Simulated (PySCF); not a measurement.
# NH3: NMR shifts at several levels of theory, part 2 of 2

PySCF 2.14.0. Atoms count from 0.

**8. Shielding tensors: BP86/IGLO-III**

Job settings and geometry (Å):

```
{"job": {"kind": "nmr", "xc": "BP86", "basis": "IGLO-III", "pop": false}, "charge": 0, "multiplicity": 1}
N      0.005567     0.002694     0.269341
H      0.924501    -0.196064    -0.106804
H     -0.630350    -0.700539    -0.086466
H     -0.289484     0.898682    -0.098925
```

Level: GIAO BP86/IGLO-III NMR shielding, non-relativistic, gas phase.

The program printed:

```text
coarse grid: 2928 points
cycle   1  E = -56.5419608887  dE = -5.535e-02  |g| = 4.817e-01  |ddm| = 8.969e-01
cycle   2  E = -56.4094447747  dE =  1.325e-01  |g| = 9.093e-01  |ddm| = 6.635e-01
cycle   3  E = -56.5928605215  dE = -1.834e-01  |g| = 1.884e-02  |ddm| = 4.537e-01
cycle   4  E = -56.5929338228  dE = -7.330e-05  |g| = 6.023e-03  |ddm| = 1.465e-02
cycle   5  E = -56.5929406382  dE = -6.815e-06  |g| = 8.094e-04  |ddm| = 6.294e-03
final grid: 27112 points
cycle   6  E = -56.5895646973  dE = -2.126e-05  |g| = 4.426e-03  |ddm| = 1.636e-02
cycle   7  E = -56.5895561800  dE =  8.517e-06  |g| = 7.805e-03  |ddm| = 4.602e-03
cycle   8  E = -56.5895683510  dE = -1.217e-05  |g| = 3.552e-04  |ddm| = 3.095e-03
cycle   9  E = -56.5895683748  dE = -2.386e-08  |g| = 3.759e-05  |ddm| = 2.926e-04
cycle  10  E = -56.5895683751  dE = -3.197e-10  |g| = 3.908e-06  |ddm| = 4.720e-05
converged SCF energy = -56.5895683751

GIAO shielding tensors (ppm)
atom      isotropic    diamagn.    paramagn.     s11        s22        s33       span
  0 N      260.105     318.489     -58.384    225.975    277.162    277.179     51.204
  1 H       32.020      30.977       1.043     26.570     27.439     42.052     15.482
  2 H       32.017      30.978       1.039     26.568     27.436     42.047     15.479
  3 H       32.018      30.977       1.041     26.569     27.436     42.048     15.480
```

It took 0.8 s on 1 thread, shared host.

In short: δ N0 0.0, H1 -0.18 ppm (means over like atoms).

**9. Shielding tensors: OPBE/IGLO-III**

Job settings and geometry (Å):

```
{"job": {"kind": "nmr", "xc": "OPBE", "basis": "IGLO-III", "pop": false}, "charge": 0, "multiplicity": 1}
N      0.005567     0.002694     0.269341
H      0.924501    -0.196064    -0.106804
H     -0.630350    -0.700539    -0.086466
H     -0.289484     0.898682    -0.098925
```

Method: GIAO OPBE/IGLO-III NMR shielding, non-relativistic, gas phase.

The program printed:

```text
coarse grid: 2928 points
cycle   1  E = -56.5260981124  dE = -6.793e-02  |g| = 4.522e-01  |ddm| = 8.893e-01
cycle   2  E = -56.4168596919  dE =  1.092e-01  |g| = 8.255e-01  |ddm| = 6.812e-01
cycle   3  E = -56.5720594719  dE = -1.552e-01  |g| = 1.650e-02  |ddm| = 4.504e-01
cycle   4  E = -56.5721009444  dE = -4.147e-05  |g| = 5.592e-03  |ddm| = 2.342e-02
cycle   5  E = -56.5721065555  dE = -5.611e-06  |g| = 6.816e-04  |ddm| = 5.239e-03
final grid: 27112 points
cycle   6  E = -56.5647354298  dE = -1.005e-04  |g| = 6.854e-03  |ddm| = 2.051e-02
cycle   7  E = -56.5647182881  dE =  1.714e-05  |g| = 1.136e-02  |ddm| = 7.742e-03
cycle   8  E = -56.5647447048  dE = -2.642e-05  |g| = 5.157e-04  |ddm| = 4.968e-03
cycle   9  E = -56.5647447511  dE = -4.635e-08  |g| = 1.367e-04  |ddm| = 5.292e-04
cycle  10  E = -56.5647447548  dE = -3.699e-09  |g| = 5.496e-06  |ddm| = 1.319e-04
cycle  11  E = -56.5647447548  dE = -8.114e-12  |g| = 6.074e-07  |ddm| = 1.039e-05
converged SCF energy = -56.5647447548

GIAO shielding tensors (ppm)
atom      isotropic    diamagn.    paramagn.     s11        s22        s33       span
  0 N      262.598     315.332     -52.734    229.351    279.213    279.229     49.879
  1 H       31.973      30.637       1.336     26.424     27.305     42.191     15.768
  2 H       31.970      30.638       1.333     26.422     27.302     42.187     15.765
  3 H       31.971      30.637       1.334     26.422     27.302     42.188     15.766
```

It took 0.8 s on 1 thread, shared host.

Key values: δ N0 0.0, H1 -0.20 ppm (means over like atoms).

**10. Shielding tensors: KT2/IGLO-III**

Job settings and geometry (Å):

```
{"job": {"kind": "nmr", "xc": "KT2", "basis": "IGLO-III", "pop": false}, "charge": 0, "multiplicity": 1}
N      0.005567     0.002694     0.269341
H      0.924501    -0.196064    -0.106804
H     -0.630350    -0.700539    -0.086466
H     -0.289484     0.898682    -0.098925
```

Method: GIAO KT2/IGLO-III NMR shielding, non-relativistic, gas phase.

The program printed:

```text
coarse grid: 2928 points
cycle   1  E = -57.4047066279  dE = -6.022e-02  |g| = 4.771e-01  |ddm| = 9.050e-01
cycle   2  E = -57.2878342325  dE =  1.169e-01  |g| = 8.583e-01  |ddm| = 6.547e-01
cycle   3  E = -57.4549842508  dE = -1.672e-01  |g| = 1.592e-02  |ddm| = 4.473e-01
cycle   4  E = -57.4550475789  dE = -6.333e-05  |g| = 5.163e-03  |ddm| = 1.236e-02
cycle   5  E = -57.4550525715  dE = -4.993e-06  |g| = 7.861e-04  |ddm| = 5.268e-03
final grid: 27112 points
cycle   6  E = -57.4443765661  dE = -2.855e-04  |g| = 8.656e-03  |ddm| = 3.048e-02
cycle   7  E = -57.4443568680  dE =  1.970e-05  |g| = 1.201e-02  |ddm| = 8.072e-03
cycle   8  E = -57.4443860831  dE = -2.922e-05  |g| = 1.733e-03  |ddm| = 5.804e-03
cycle   9  E = -57.4443866997  dE = -6.167e-07  |g| = 1.408e-04  |ddm| = 7.265e-04
cycle  10  E = -57.4443867034  dE = -3.718e-09  |g| = 1.496e-05  |ddm| = 1.418e-04
cycle  11  E = -57.4443867035  dE = -5.625e-11  |g| = 1.338e-06  |ddm| = 1.703e-05
converged SCF energy = -57.4443867035

GIAO shielding tensors (ppm)
atom      isotropic    diamagn.    paramagn.     s11        s22        s33       span
  0 N      263.683     321.023     -57.341    231.289    279.871    279.888     48.599
  1 H       32.057      31.065       0.993     26.595     27.481     42.097     15.502
  2 H       32.054      31.066       0.989     26.593     27.477     42.092     15.500
  3 H       32.055      31.064       0.991     26.593     27.478     42.094     15.500
```

It took 0.8 s on 1 thread, shared host.

In short: δ N0 0.0, H1 -0.23 ppm (means over like atoms).

**11. Shielding tensors: KT3/IGLO-III**

Job settings and geometry (Å):

```
{"job": {"kind": "nmr", "xc": "KT3", "basis": "IGLO-III", "pop": false}, "charge": 0, "multiplicity": 1}
N      0.005567     0.002694     0.269341
H      0.924501    -0.196064    -0.106804
H     -0.630350    -0.700539    -0.086466
H     -0.289484     0.898682    -0.098925
```

Level: GIAO KT3/IGLO-III NMR shielding, non-relativistic, gas phase.

The program printed:

```text
coarse grid: 2928 points
cycle   1  E = -57.3563517227  dE = -6.101e-02  |g| = 4.874e-01  |ddm| = 8.978e-01
cycle   2  E = -57.2245395321  dE =  1.318e-01  |g| = 8.896e-01  |ddm| = 7.262e-01
cycle   3  E = -57.4089991236  dE = -1.845e-01  |g| = 1.697e-02  |ddm| = 5.019e-01
cycle   4  E = -57.4090642038  dE = -6.508e-05  |g| = 5.106e-03  |ddm| = 2.036e-02
cycle   5  E = -57.4090690806  dE = -4.877e-06  |g| = 6.479e-04  |ddm| = 4.388e-03
final grid: 27112 points
cycle   6  E = -57.3984501423  dE = -2.595e-04  |g| = 4.817e-03  |ddm| = 2.857e-02
cycle   7  E = -57.3984492474  dE =  8.948e-07  |g| = 3.359e-03  |ddm| = 3.257e-03
cycle   8  E = -57.3984504704  dE = -1.223e-06  |g| = 2.325e-03  |ddm| = 2.624e-03
cycle   9  E = -57.3984516010  dE = -1.131e-06  |g| = 1.866e-04  |ddm| = 1.044e-03
cycle  10  E = -57.3984516077  dE = -6.694e-09  |g| = 1.017e-05  |ddm| = 1.753e-04
cycle  11  E = -57.3984516077  dE = -2.700e-11  |g| = 1.001e-06  |ddm| = 1.516e-05
converged SCF energy = -57.3984516077

GIAO shielding tensors (ppm)
atom      isotropic    diamagn.    paramagn.     s11        s22        s33       span
  0 N      261.357     318.132     -56.775    228.711    277.671    277.688     48.977
  1 H       32.119      30.936       1.183     26.688     27.615     42.055     15.367
  2 H       32.116      30.936       1.180     26.686     27.612     42.050     15.364
  3 H       32.117      30.935       1.182     26.687     27.612     42.051     15.364
```

Wall time 0.9 s (1 thread, shared host).

In short: δ N0 0.0, H1 -0.14 ppm (means over like atoms).

**12. Nuclear shieldings: B97-D/IGLO-III**

Job settings and geometry (Å):

```
{"job": {"kind": "nmr", "xc": "B97-D", "basis": "IGLO-III", "pop": false}, "charge": 0, "multiplicity": 1}
N      0.005567     0.002694     0.269341
H      0.924501    -0.196064    -0.106804
H     -0.630350    -0.700539    -0.086466
H     -0.289484     0.898682    -0.098925
```

Level: GIAO B97-D/IGLO-III NMR shielding, non-relativistic, gas phase.

The program printed:

```text
coarse grid: 2928 points
cycle   1  E = -56.5098489731  dE = -5.823e-02  |g| = 4.734e-01  |ddm| = 8.958e-01
cycle   2  E = -56.3872821738  dE =  1.226e-01  |g| = 8.791e-01  |ddm| = 6.769e-01
cycle   3  E = -56.5594411590  dE = -1.722e-01  |g| = 1.736e-02  |ddm| = 4.532e-01
cycle   4  E = -56.5594947586  dE = -5.360e-05  |g| = 5.727e-03  |ddm| = 1.367e-02
cycle   5  E = -56.5595009221  dE = -6.163e-06  |g| = 6.190e-04  |ddm| = 6.317e-03
final grid: 27112 points
cycle   6  E = -56.5548287888  dE = -5.599e-05  |g| = 5.424e-03  |ddm| = 1.810e-02
cycle   7  E = -56.5548182850  dE =  1.050e-05  |g| = 8.752e-03  |ddm| = 5.766e-03
cycle   8  E = -56.5548336179  dE = -1.533e-05  |g| = 6.253e-04  |ddm| = 3.869e-03
cycle   9  E = -56.5548336949  dE = -7.700e-08  |g| = 8.988e-05  |ddm| = 3.001e-04
cycle  10  E = -56.5548336964  dE = -1.504e-09  |g| = 1.059e-05  |ddm| = 9.662e-05
cycle  11  E = -56.5548336965  dE = -2.845e-11  |g| = 3.770e-07  |ddm| = 1.121e-05
converged SCF energy = -56.5548336965

GIAO shielding tensors (ppm)
atom      isotropic    diamagn.    paramagn.     s11        s22        s33       span
  0 N      258.318     317.172     -58.854    224.404    275.266    275.283     50.880
  1 H       32.082      31.006       1.076     26.658     27.582     42.006     15.347
  2 H       32.079      31.007       1.072     26.657     27.579     42.001     15.345
  3 H       32.080      31.006       1.074     26.657     27.579     42.003     15.345
```

It took 0.8 s on 1 thread, shared host.

In short: δ N0 0.0, H1 -0.08 ppm (means over like atoms).

**13. Nuclear shieldings: B3LYP/IGLO-III**

Job settings and geometry (Å):

```
{"job": {"kind": "nmr", "xc": "B3LYP", "basis": "IGLO-III", "pop": false}, "charge": 0, "multiplicity": 1}
N      0.005567     0.002694     0.269341
H      0.924501    -0.196064    -0.106804
H     -0.630350    -0.700539    -0.086466
H     -0.289484     0.898682    -0.098925
```

With the program's defaults for keys left out, this is: GIAO B3LYP/IGLO-III NMR shielding, non-relativistic, gas phase.

The program printed:

```text
coarse grid: 2928 points
cycle   1  E = -56.5551971615  dE = -8.072e-02  |g| = 4.148e-01  |ddm| = 8.945e-01
cycle   2  E = -56.5078381077  dE =  4.736e-02  |g| = 6.318e-01  |ddm| = 5.001e-01
cycle   3  E = -56.5928295067  dE = -8.499e-02  |g| = 1.739e-02  |ddm| = 2.958e-01
cycle   4  E = -56.5928850082  dE = -5.550e-05  |g| = 4.238e-03  |ddm| = 1.450e-02
cycle   5  E = -56.5928881543  dE = -3.146e-06  |g| = 3.336e-04  |ddm| = 3.180e-03
final grid: 27112 points
cycle   6  E = -56.5913182905  dE = -9.747e-06  |g| = 4.283e-03  |ddm| = 1.197e-02
cycle   7  E = -56.5913139813  dE =  4.309e-06  |g| = 6.317e-03  |ddm| = 3.982e-03
cycle   8  E = -56.5913217838  dE = -7.803e-06  |g| = 1.173e-04  |ddm| = 2.450e-03
cycle   9  E = -56.5913217865  dE = -2.647e-09  |g| = 2.199e-05  |ddm| = 7.483e-05
cycle  10  E = -56.5913217866  dE = -1.077e-10  |g| = 3.623e-06  |ddm| = 2.904e-05
converged SCF energy = -56.5913217866

GIAO shielding tensors (ppm)
atom      isotropic    diamagn.    paramagn.     s11        s22        s33       span
  0 N      259.081     316.475     -57.394    225.786    275.718    275.737     49.951
  1 H       31.956      30.872       1.084     26.454     27.352     42.063     15.609
  2 H       31.953      30.873       1.080     26.452     27.349     42.059     15.607
  3 H       31.954      30.872       1.082     26.453     27.349     42.060     15.607
```

Wall time 0.7 s (1 thread, shared host).

In short: δ N0 0.0, H1 0.04 ppm (means over like atoms).

**14. Run by run: NMR shifts**

Isotropic shieldings (ppm), means over like atoms, with basis size and wall time:

| run | H1 | N0 | functions | time |
| --- | --- | --- | --- | --- |
| X3LYP/aug-cc-pVDZ | 31.85 | 269.3 | 50 | 0.5 s |
| PW91/aug-cc-pVDZ | 31.88 | 270.4 | 50 | 0.6 s |
| HF/IGLO-III | 31.74 | 261.7 | 65 | 0.2 s |
| LDA/IGLO-III | 31.61 | 265.8 | 65 | 0.5 s |
| PBE/IGLO-III | 31.97 | 261.3 | 65 | 0.9 s |
| BLYP/IGLO-III | 32.09 | 257.9 | 65 | 0.8 s |
| BP86/IGLO-III | 32.02 | 260.1 | 65 | 0.8 s |
| OPBE/IGLO-III | 31.97 | 262.6 | 65 | 0.8 s |
| KT2/IGLO-III | 32.06 | 263.7 | 65 | 0.8 s |
| KT3/IGLO-III | 32.12 | 261.4 | 65 | 0.9 s |
| B97-D/IGLO-III | 32.08 | 258.3 | 65 | 0.8 s |
| B3LYP/IGLO-III | 31.95 | 259.1 | 65 | 0.7 s |

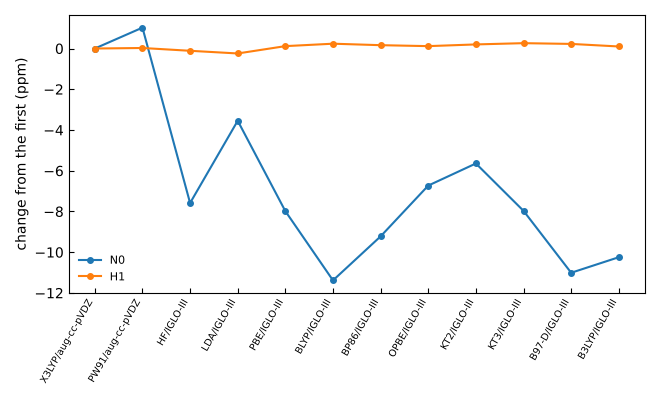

How the tabulated atoms move from run to run.

**15. Summary of results**

What follows sums up all 2 parts.

| quantity | value |
| --- | --- |
| 1H shifts against TMS (X3LYP/aug-cc-pVDZ, means over atoms taken as alike) | 0.13 ppm |
| shieldings of N (X3LYP/aug-cc-pVDZ) | N0 269.3 ppm |
| range of the shielding of N0 | 257.9 to 270.4 ppm |

Single values in the summary come from the first run of each kind that ended normally (X3LYP/aug-cc-pVDZ), which need not be the best level. At X3LYP/aug-cc-pVDZ: Shielding is most anisotropic at N0 (span 41 ppm, paramagnetic term -16 ppm). In ppm, N0 moves most: its shielding spreads over 12.4 ppm, from 257.9 (BLYP/IGLO-III) to 270.4 (PW91/aug-cc-pVDZ).
